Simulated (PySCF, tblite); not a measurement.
# C₆H₉NO: Lewis adducts, NMR shifts

What do calculations give for the Lewis adducts, NMR shifts of C₆H₉NO (`C=CN1CCCC1=O`)?

Computed with tblite 0.8.0 and PySCF 2.14.0 and routines of our own; the level stands in each step. Atoms count from 0.

### 1 The system as given

17 atoms, charge 0, multiplicity 1; geometry from: start built from the parent or by distance geometry.

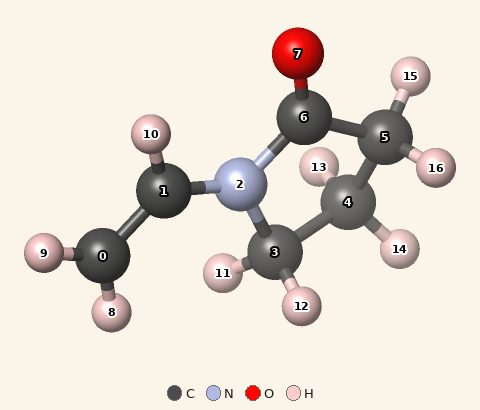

The starting geometry (carbon dark grey, nitrogen light blue, oxygen red, hydrogen pink).

### 2 Optimising the geometry with GFN2-xTB

Job settings and geometry (Å):

```
{"job": {"kind": "relax", "xc": "GFN2-xTB", "basis": "xTB"}, "charge": 0, "multiplicity": 1}
C      2.770000     0.162200     0.276700
C      1.664400    -0.197500     0.953500
N      0.393400    -0.122500     0.542600
C     -0.050400     0.451900    -0.743800
C     -1.485600    -0.036200    -0.852000
C     -1.987800    -0.114500     0.562700
C     -0.723300    -0.439200     1.332900
O     -0.695200    -0.871100     2.490500
H      2.710200     0.583800    -0.715000
H      3.732700     0.053800     0.722900
H      1.790400    -0.623500     1.971000
H      0.560300     0.067500    -1.551100
H     -0.001200     1.532200    -0.647100
H     -1.495800    -1.034800    -1.322400
H     -2.095400     0.646800    -1.487700
H     -2.738700    -0.890400     0.716200
H     -2.361900     0.855800     0.923500
```

Run with:

```
OMP_NUM_THREADS=1 python redox_run.py task.json out
```

The driver reads the jobs from task.json and runs them one after another.

Log:

```text
step      E/eV     max force
  0    -664.58649    2.874
  1    -664.69540    2.460
  2    -664.74714    0.814
  3    -664.75973    0.346
  4    -664.76613    0.235
  5    -664.77433    0.339
  6    -664.77745    0.160
  7    -664.78063    0.147
  8    -664.78288    0.146
  9    -664.78398    0.094
 10    -664.78476    0.070
 11    -664.78543    0.085
 12    -664.78605    0.069
 13    -664.78653    0.052
 14    -664.78690    0.045
 15    -664.78722    0.056
 16    -664.78753    0.050
 17    -664.78780    0.038
 18    -664.78802    0.034
 19    -664.78822    0.037
 20    -664.78841    0.042
 21    -664.78860    0.041
 22    -664.78877    0.031
 23    -664.78895    0.033
 24    -664.78915    0.039
 25    -664.78934    0.036
 26    -664.78948    0.024
 27    -664.78958    0.022
 28    -664.78967    0.024
 29    -664.78976    0.027
 30    -664.78985    0.028
 31    -664.78994    0.024
 32    -664.79002    0.026
 33    -664.79008    0.019
 34    -664.79015    0.019
 35    -664.79023    0.029
 36    -664.79037    0.051
 37    -664.79055    0.060
 38    -664.79072    0.042
 39    -664.79081    0.018
 40    -664.79086    0.014
 41    -664.79090    0.022
 42    -664.79094    0.021
 43    -664.79097    0.012
 44    -664.79099    0.010
 45    -664.79100    0.011
 46    -664.79101    0.012
 47    -664.79103    0.009
```

Step by step: (not every step is listed)

```tsv
step	energy from step 0 (eV)	largest force (eV/Å)
0	0.0000	2.8737
1	-0.1089	2.4598
2	-0.1606	0.8143
3	-0.1732	0.3461
4	-0.1796	0.2353
5	-0.1878	0.3391
6	-0.1910	0.1599
7	-0.1941	0.1472
8	-0.1964	0.1455
11	-0.1989	0.0848
14	-0.2004	0.0451
17	-0.2013	0.0377
20	-0.2019	0.0419
23	-0.2025	0.0329
26	-0.2030	0.0241
29	-0.2033	0.0266
32	-0.2035	0.0262
35	-0.2037	0.0288
38	-0.2042	0.0416
41	-0.2044	0.0221
42	-0.2044	0.0209
43	-0.2045	0.0120
44	-0.2045	0.0105
45	-0.2045	0.0107
46	-0.2045	0.0122
47	-0.2045	0.0088
```

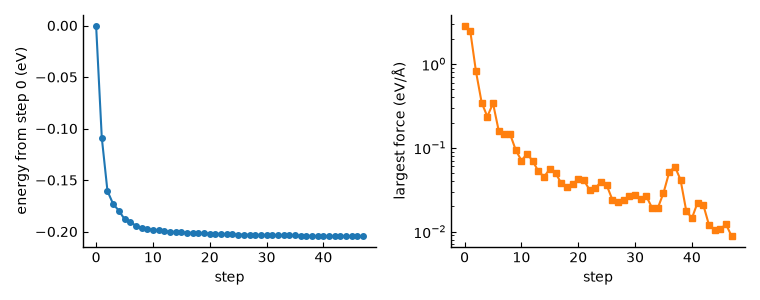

Energy and force, step by step.

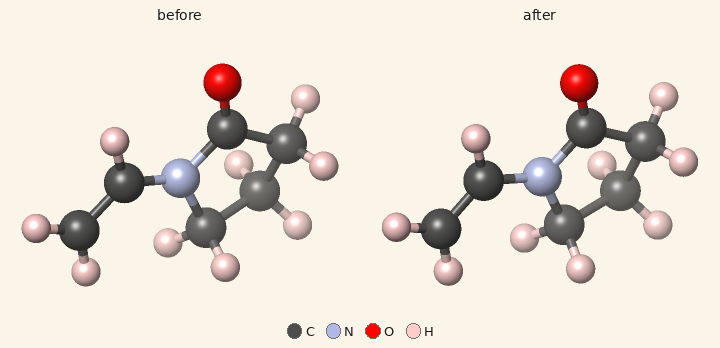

The geometry before (left) and after (right).

Close pairs (by a distance rule), those that changed most:

```tsv
bond	before (Å)	after (Å)	change (Å)
C1–N2	1.338	1.382	+0.044
N2–C6	1.404	1.366	-0.038
N2–C3	1.477	1.447	-0.030
C1–H10	1.110	1.081	-0.029
C6–O7	1.236	1.208	-0.028
C4–H14	1.115	1.088	-0.027
C4–C5	1.503	1.526	+0.023
C0–C1	1.345	1.325	-0.020
```

The next job starts from the end point, and lists it.

### 3 Infrared spectrum with GFN2-xTB

Job settings and geometry (Å):

```
{"job": {"kind": "ir", "xc": "GFN2-xTB", "basis": "xTB"}, "charge": 0, "multiplicity": 1}
C      2.735557     0.187334     0.297302
C      1.667844    -0.204845     0.977224
N      0.356402    -0.102402     0.552577
C     -0.035315     0.411509    -0.742394
C     -1.501320    -0.013972    -0.875001
C     -1.972548    -0.131151     0.571907
C     -0.702924    -0.425910     1.352218
O     -0.621637    -0.850729     2.479837
H      2.677849     0.644354    -0.674674
H      3.718523     0.057231     0.709639
H      1.740855    -0.651980     1.959125
H      0.594906    -0.013754    -1.526689
H      0.071725     1.503305    -0.761257
H     -1.561631    -0.985602    -1.366673
H     -2.082795     0.700873    -1.453502
H     -2.714998    -0.910238     0.731240
H     -2.384487     0.810038     0.942582
```

Log:

```text
mode    cm-1     km/mol
  1     111.7      0.59
  2     137.8      1.60
  3     150.9      4.13
  4     205.8      4.18
  5     247.9      2.63
  6     383.4      5.92
  7     515.8      5.61
  8     555.5      8.17
  9     601.8      1.47
 10     624.4     11.21
 11     660.9      5.44
 12     773.4      3.07
 13     837.3     16.33
 14     857.2     15.84
 15     902.2      2.80
 16     990.4      3.41
 17     997.6     21.02
 18    1020.1     25.97
 19    1026.4     12.85
 20    1044.6      2.95
 21    1096.7      0.89
 22    1132.0      9.65
 23    1180.5     11.94
 24    1195.7      7.53
 25    1245.3     95.79
 26    1265.2      4.83
 27    1275.1     54.38
 28    1303.3     11.09
 29    1324.2     42.38
 30    1360.6    196.39
 31    1416.4     75.03
 32    1451.0      3.90
 33    1481.2      8.40
 34    1494.5      1.14
 35    1697.5    114.94
 36    1771.1    651.35
 37    2906.2     34.47
 38    2969.7     20.51
 39    2974.1      6.61
 40    2998.4     42.13
 41    3023.3     31.48
 42    3029.3     16.88
 43    3078.1      5.55
 44    3124.3     18.54
 45    3157.4     28.90
ZPE 368.426  H(298)-E 391.061  G(298)-E 284.525 kJ/mol  S 357.32 J/(mol K)
```

The strongest bands and the atoms that carry them (share of the mass-weighted mode):

```tsv
cm⁻¹	km/mol	atoms
1245	95.8	H10 34 %, C6 15 %, N2 14 %
1275	54.4	H12 19 %, H10 17 %
1324	42.4	N2 35 %, H10 13 %, H13 13 %
1361	196.4	N2 32 %, C6 15 %, H11 14 %, H12 12 %
1416	75.0	H9 39 %, H8 33 %, C1 10 %
1698	114.9	C1 53 %, C0 38 %
1771	651.4	C6 65 %, O7 33 %
2998	42.1	H13 82 %
```

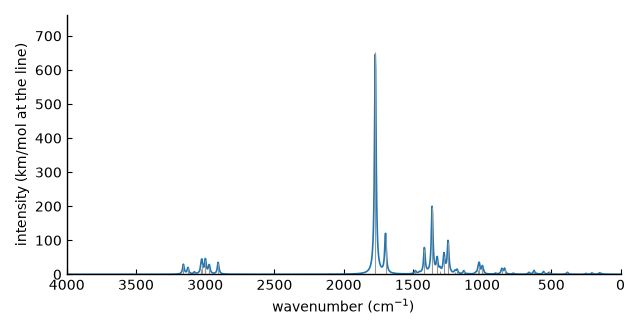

The infrared spectrum from these modes, unscaled. Lines are broadened to a width of 14 cm⁻¹ (Lorentzian).

### 4 Optimising the geometry at PBE0-D3(BJ)/ma-def2-SVP

The job, as its differences from that of step 3:

```diff
@@ -1,2 +1,2 @@
-{"job": {"kind": "ir", "xc": "GFN2-xTB", "basis": "xTB"}, "charge": 0, "multiplicity": 1}
+{"job": {"xc": "PBE0", "basis": "ma-def2-SVP", "d3": "d3bj", "grid": 1, "kind": "geom"}, "charge": 0, "multiplicity": 1}
 C      2.735557     0.187334     0.297302
```

Log:

```text
step   0  E = -363.37569590  max force = 0.012527
step   1  E = -363.37721577  max force = 0.002056
step   2  E = -363.37723588  max force = 0.000160
step   3  E = -363.37723759  max force = 0.000256
optimisation converged
```

Run time: 64 s. Hardware: 1 thread of Intel Xeon Platinum 8124M at 3.00GHz, shared host; peak memory 0.8 GiB.

The steps of the relaxation:

```tsv
step	energy from step 0 (eV)	largest force component (eV/Å)
0	0.0000	0.6442
1	-0.0414	0.1057
2	-0.0419	0.0082
3	-0.0420	0.0132
```

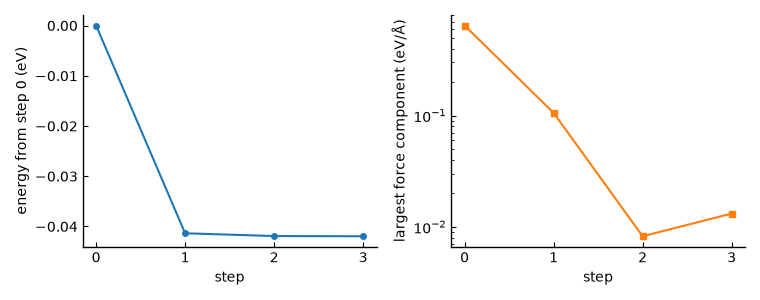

Energy and force, step by step.

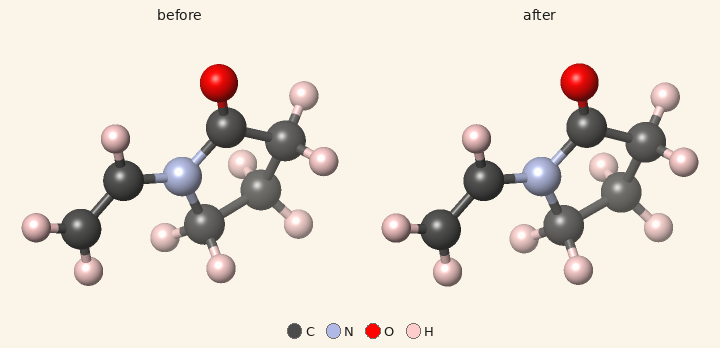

The geometry before (left) and after (right).

Distances of close pairs at the start and the end, largest changes first:

```tsv
bond	before (Å)	after (Å)	change (Å)
N2–C6	1.366	1.383	+0.017
C0–H8	1.076	1.092	+0.016
C0–H9	1.074	1.090	+0.016
C0–C1	1.325	1.340	+0.015
C1–H10	1.081	1.093	+0.012
C5–H16	1.092	1.103	+0.011
C4–H14	1.088	1.098	+0.010
C4–H13	1.091	1.101	+0.010
```

The end geometry stands in the next job.

```tsv
at the end point	value
point group (found at 0.08 Å tolerance)	C1
rotational constants (GHz, main isotopes)	3.309, 1.910, 1.248
dipole moment (D)	3.94
```

### 5 Single point (C6H9NO): wB97X-D3(BJ)/ma-def2-SVP

Geometry: PBE0-D3(BJ)/ma-def2-SVP.

Job settings and geometry (Å):

```
{"job": {"kind": "sp", "xc": "wB97X", "basis": "ma-def2-SVP", "d3": "d3bj", "grid": 2}, "charge": 0, "multiplicity": 1}
C      2.743684     0.186222     0.317505
C      1.658829    -0.213531     0.995704
N      0.355311    -0.135497     0.541757
C     -0.022365     0.404108    -0.747406
C     -1.497882     0.013526    -0.884271
C     -1.980107    -0.129242     0.555958
C     -0.726670    -0.456439     1.341811
O     -0.655148    -0.888985     2.468897
H      2.690580     0.629073    -0.679154
H      3.730350     0.074225     0.767182
H      1.723169    -0.645298     1.998207
H      0.604910    -0.025094    -1.544091
H      0.127706     1.499855    -0.761334
H     -1.575322    -0.954160    -1.403045
H     -2.067217     0.747591    -1.469973
H     -2.744685    -0.901005     0.714934
H     -2.382488     0.814693     0.961825
```

Log:

```text
coarse grid: 14248 points
cycle   1  E = -363.7272361802  dE =  1.674e+00  |g| = 8.475e-01  |ddm| = 5.204e+00
cycle   2  E = -363.5861546017  dE =  1.411e-01  |g| = 1.277e+00  |ddm| = 3.580e+00
cycle   3  E = -363.8876792765  dE = -3.015e-01  |g| = 5.991e-02  |ddm| = 2.259e+00
cycle   4  E = -363.8885607401  dE = -8.815e-04  |g| = 3.990e-02  |ddm| = 1.560e-01
cycle   5  E = -363.8889181262  dE = -3.574e-04  |g| = 7.065e-03  |ddm| = 6.292e-02
cycle   6  E = -363.8889400190  dE = -2.189e-05  |g| = 3.011e-03  |ddm| = 2.589e-02
cycle   7  E = -363.8889435059  dE = -3.487e-06  |g| = 1.148e-03  |ddm| = 1.169e-02
final grid: 137800 points
cycle   8  E = -363.9377298288  dE = -2.175e-05  |g| = 6.214e-03  |ddm| = 5.254e-02
cycle   9  E = -363.9377252698  dE =  4.559e-06  |g| = 8.269e-03  |ddm| = 1.859e-02
cycle  10  E = -363.9377375550  dE = -1.229e-05  |g| = 4.632e-04  |ddm| = 1.101e-02
cycle  11  E = -363.9377376066  dE = -5.165e-08  |g| = 2.775e-04  |ddm| = 9.830e-04
cycle  12  E = -363.9377376269  dE = -2.030e-08  |g| = 5.838e-05  |ddm| = 7.298e-04
cycle  13  E = -363.9377376284  dE = -1.453e-09  |g| = 2.555e-05  |ddm| = 1.721e-04
converged SCF energy = -363.9377376284
```

It took 17 s on 1 thread of Intel Xeon Platinum 8124M at 3.00GHz, shared host; peak memory 0.94 GiB.

### 6 Relaxing the molecule with GFN2-xTB

This step treats C6H10NO−, `C=CN1CCC[C@@H]1[O-]`.

Job settings and geometry (Å):

```
{"job": {"kind": "relax", "xc": "GFN2-xTB", "basis": "xTB"}, "charge": -1, "multiplicity": 1}
C      2.759900     0.180100     0.312200
C      1.648100    -0.204900     0.972700
N      0.372800    -0.143100     0.544900
C     -0.024900     0.418700    -0.768000
C     -1.501100     0.009700    -0.872900
C     -1.991100    -0.131000     0.547200
C     -0.726200    -0.450600     1.330800
O     -0.643700    -0.880000     2.473900
H      2.699600     0.622200    -0.680400
H      3.721000     0.071500     0.772500
H      1.716300    -0.649300     1.991300
H      0.596500    -0.031800    -1.544200
H      0.116500     1.502200    -0.744700
H     -1.567900    -0.956100    -1.411900
H     -2.074700     0.764500    -1.469500
H     -2.751100    -0.899100     0.735900
H     -2.381300     0.820900     0.964800
H     -0.674000    -1.542200     1.097100
```

Log:

```text
step      E/eV     max force
  0    -679.63680   12.434
  1    -681.60992    5.694
  2    -682.28662    3.092
  3    -682.81847    1.825
  4    -682.90418    1.033
  5    -682.96726    0.695
  6    -683.00510    0.480
  7    -683.02650    0.398
  8    -683.04576    0.326
  9    -683.05720    0.247
 10    -683.06798    0.232
 11    -683.07605    0.205
 12    -683.08160    0.161
 13    -683.08537    0.142
 14    -683.08799    0.123
 15    -683.08977    0.088
 16    -683.09071    0.071
 17    -683.09115    0.052
 18    -683.09149    0.051
 19    -683.09189    0.056
 20    -683.09234    0.065
 21    -683.09281    0.055
 22    -683.09325    0.047
 23    -683.09366    0.051
 24    -683.09405    0.058
 25    -683.09443    0.056
 26    -683.09485    0.065
 27    -683.09535    0.064
 28    -683.09599    0.067
 29    -683.09682    0.089
 30    -683.09775    0.078
 31    -683.09864    0.088
 32    -683.09948    0.090
 33    -683.10036    0.087
 34    -683.10140    0.104
 35    -683.10257    0.078
 36    -683.10360    0.064
 37    -683.10430    0.063
 38    -683.10488    0.066
 39    -683.10546    0.061
 40    -683.10596    0.042
 41    -683.10634    0.042
 42    -683.10669    0.046
 43    -683.10714    0.064
 44    -683.10768    0.072
 45    -683.10826    0.052
 46    -683.10876    0.051
 47    -683.10926    0.060
 48    -683.10992    0.071
 49    -683.11106    0.089
 50    -683.11217    0.091
 51    -683.11302    0.067
 52    -683.11349    0.042
 53    -683.11378    0.036
 54    -683.11399    0.032
 55    -683.11416    0.027
 56    -683.11425    0.027
 57    -683.11439    0.026
 58    -683.11450    0.025
 59    -683.11459    0.029
 60    -683.11467    0.020
 61    -683.11475    0.019
 62    -683.11483    0.024
 63    -683.11494    0.043
 64    -683.11512    0.056
 65    -683.11542    0.060
 66    -683.11585    0.047
 67    -683.11632    0.044
 68    -683.11670    0.040
 69    -683.11697    0.044
 70    -683.11721    0.039
 71    -683.11746    0.038
 72    -683.11765    0.029
 73    -683.11781    0.025
 74    -683.11796    0.027
 75    -683.11811    0.033
 76    -683.11823    0.022
 77    -683.11829    0.016
 78    -683.11834    0.017
 79    -683.11841    0.026
 80    -683.11852    0.037
 81    -683.11867    0.035
 82    -683.11882    0.029
 83    -683.11891    0.021
 84    -683.11898    0.025
 85    -683.11907    0.028
 86    -683.11927    0.035
 87    -683.11945    0.035
 88    -683.11961    0.028
 89    -683.11971    0.021
 90    -683.11981    0.019
 91    -683.11989    0.022
 92    -683.11996    0.017
 93    -683.11999    0.011
 94    -683.12001    0.008
```

Step by step: (not every step is listed)

```tsv
step	energy from step 0 (eV)	largest force (eV/Å)
0	0.0000	12.4336
1	-1.9731	5.6939
2	-2.6498	3.0921
3	-3.1817	1.8247
4	-3.2674	1.0328
5	-3.3305	0.6952
6	-3.3683	0.4797
7	-3.3897	0.3980
8	-3.4090	0.3262
16	-3.4539	0.0707
24	-3.4573	0.0583
32	-3.4627	0.0902
40	-3.4692	0.0421
48	-3.4731	0.0711
56	-3.4774	0.0275
64	-3.4783	0.0559
72	-3.4809	0.0285
80	-3.4817	0.0370
88	-3.4828	0.0276
89	-3.4829	0.0206
90	-3.4830	0.0189
91	-3.4831	0.0222
92	-3.4832	0.0168
93	-3.4832	0.0108
94	-3.4832	0.0075
```

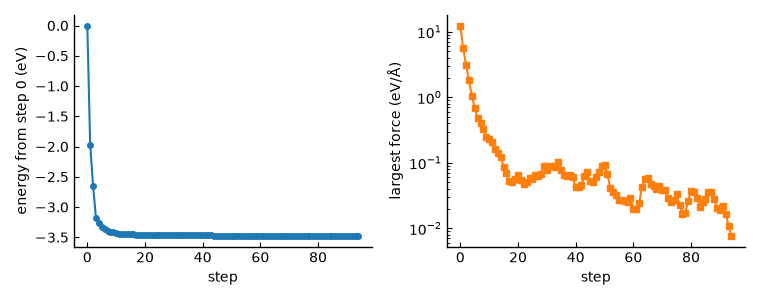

Energy and force, step by step.

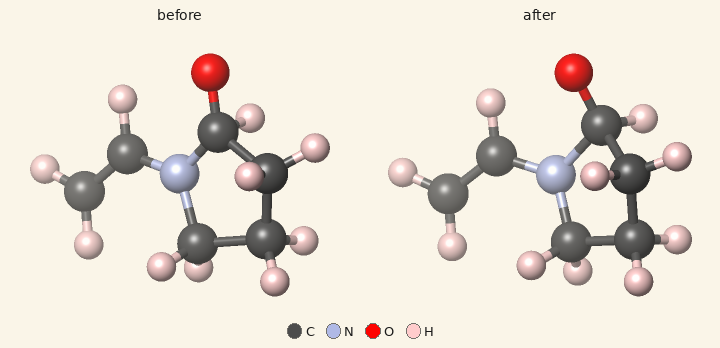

The geometry before (left) and after (right).

Distances of close pairs at the start and the end, largest changes first:

```tsv
bond	before (Å)	after (Å)	change (Å)
N2–C6	1.386	1.564	+0.178
C5–C6	1.522	1.576	+0.054
N2–C3	1.482	1.433	-0.049
C6–O7	1.224	1.268	+0.044
C6–H17	1.118	1.153	+0.036
C1–H10	1.113	1.085	-0.029
C4–H14	1.120	1.095	-0.025
C5–H16	1.110	1.092	-0.018
```

The final coordinates are the input of the step that follows.

### 7 Vibrational analysis with GFN2-xTB

Job settings and geometry (Å):

```
{"job": {"kind": "ir", "xc": "GFN2-xTB", "basis": "xTB"}, "charge": -1, "multiplicity": 1}
C      2.698832     0.398353     0.391352
C      1.632145    -0.188242     0.953950
N      0.429268    -0.414643     0.401743
C      0.008315     0.224770    -0.809597
C     -1.509479     0.024352    -0.860123
C     -1.905949    -0.042216     0.603664
C     -0.768980    -0.894262     1.284649
O     -0.592533    -0.795226     2.536098
H      2.689391     0.785663    -0.615370
H      3.625262     0.497807     0.932191
H      1.674570    -0.567466     1.969373
H      0.508424    -0.212207    -1.690401
H      0.256628     1.301360    -0.794432
H     -1.741715    -0.926593    -1.347527
H     -2.007448     0.826737    -1.413688
H     -2.883790    -0.499322     0.762273
H     -1.899276     0.949896     1.059454
H     -0.919027    -1.966854     0.888223
```

Log:

```text
mode    cm-1     km/mol
  1      60.3      2.36
  2     129.9      1.97
  3     184.7      5.56
  4     201.2      1.06
  5     259.1     11.37
  6     346.5      3.34
  7     475.6      8.63
  8     504.8     22.19
  9     554.4      8.00
 10     607.7     50.85
 11     621.6     29.46
 12     665.8     11.63
 13     685.8     89.02
 14     814.0     54.72
 15     894.1     23.94
 16     917.8     25.61
 17     976.8      8.45
 18     981.5      8.61
 19    1029.8     29.03
 20    1037.2    135.94
 21    1052.5     33.64
 22    1094.5     18.86
 23    1130.6     11.21
 24    1172.9     16.37
 25    1208.8      2.71
 26    1245.6     88.89
 27    1258.1      7.61
 28    1276.9     34.95
 29    1308.8      7.97
 30    1319.2      8.54
 31    1337.7     20.77
 32    1356.8     73.29
 33    1416.3    434.42
 34    1462.6    141.78
 35    1482.5      3.15
 36    1493.7      2.07
 37    1510.3      7.56
 38    1695.4    401.45
 39    2194.8    538.57
 40    2761.4    112.19
 41    2822.3    105.39
 42    2914.2    137.57
 43    2949.4     45.15
 44    2966.9    171.63
 45    2977.1     85.32
 46    3028.4     11.75
 47    3071.7    100.71
 48    3085.8    147.12
ZPE 386.057  H(298)-E 409.683  G(298)-E 301.580 kJ/mol  S 362.58 J/(mol K)
```

Which atoms move in the most intense modes:

```tsv
cm⁻¹	km/mol	atoms
1037	135.9	N2 25 %, H9 17 %, C0 13 %, C3 10 %
1416	434.4	C6 43 %, H17 25 %, O7 13 %
1463	141.8	H9 33 %, H8 25 %, N2 14 %
1695	401.4	C1 57 %, C0 29 %
2195	538.6	H17 95 %
2914	137.6	H14 84 %
2967	171.6	H15 51 %, H16 27 %, H13 12 %
3086	147.1	H9 82 %
```

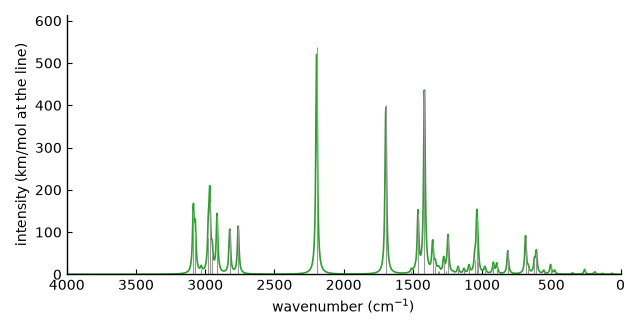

The infrared spectrum from these modes, unscaled. Lines are broadened to a width of 14 cm⁻¹ (Lorentzian).

### 8 Geometry optimisation at PBE0-D3(BJ)/ma-def2-SVP

This step treats C6H10NO−, `C=CN1CCC[C@@H]1[O-]`.

The job, as its differences from that of step 7:

```diff
@@ -1,2 +1,2 @@
-{"job": {"kind": "ir", "xc": "GFN2-xTB", "basis": "xTB"}, "charge": -1, "multiplicity": 1}
+{"job": {"xc": "PBE0", "basis": "ma-def2-SVP", "d3": "d3bj", "grid": 1, "kind": "geom"}, "charge": -1, "multiplicity": 1}
 C      2.698832     0.398353     0.391352
```

Log:

```text
step   0  E = -363.96380527  max force = 0.021170
step   1  E = -363.96647768  max force = 0.004826
step   2  E = -363.96658902  max force = 0.002923
step   3  E = -363.96664160  max force = 0.000563
step   4  E = -363.96664614  max force = 0.000281
optimisation converged
```

Wall time 89 s (1 thread of Intel Xeon Platinum 8124M at 3.00GHz, shared host); peak memory 0.84 GiB.

Relaxation path:

```tsv
step	energy from step 0 (eV)	largest force component (eV/Å)
0	0.0000	1.0886
1	-0.0727	0.2482
2	-0.0757	0.1503
3	-0.0772	0.0290
4	-0.0773	0.0144
```

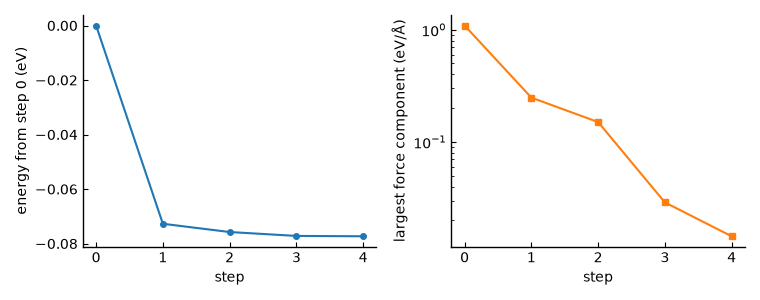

Energy and largest force along the relaxation.

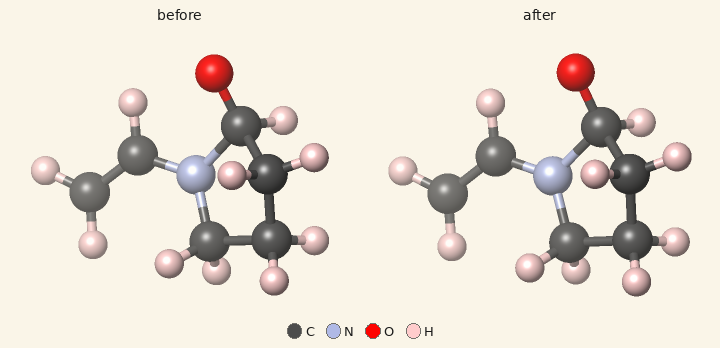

The geometry before (left) and after (right).

Distances of close pairs at the start and the end, largest changes first:

```tsv
bond	before (Å)	after (Å)	change (Å)
C0–C1	1.341	1.366	+0.025
C6–O7	1.268	1.289	+0.021
C5–C6	1.576	1.556	-0.019
C0–H8	1.079	1.094	+0.015
C1–H10	1.085	1.099	+0.015
C0–H9	1.077	1.092	+0.015
C5–H16	1.092	1.104	+0.013
C5–H15	1.091	1.102	+0.011
```

The end geometry stands in the next job.

```tsv
at the end point	value
point group (found at 0.08 Å tolerance)	C1
rotational constants (GHz, main isotopes)	3.087, 1.891, 1.239
```

(Part 1 of 2 ends here.)
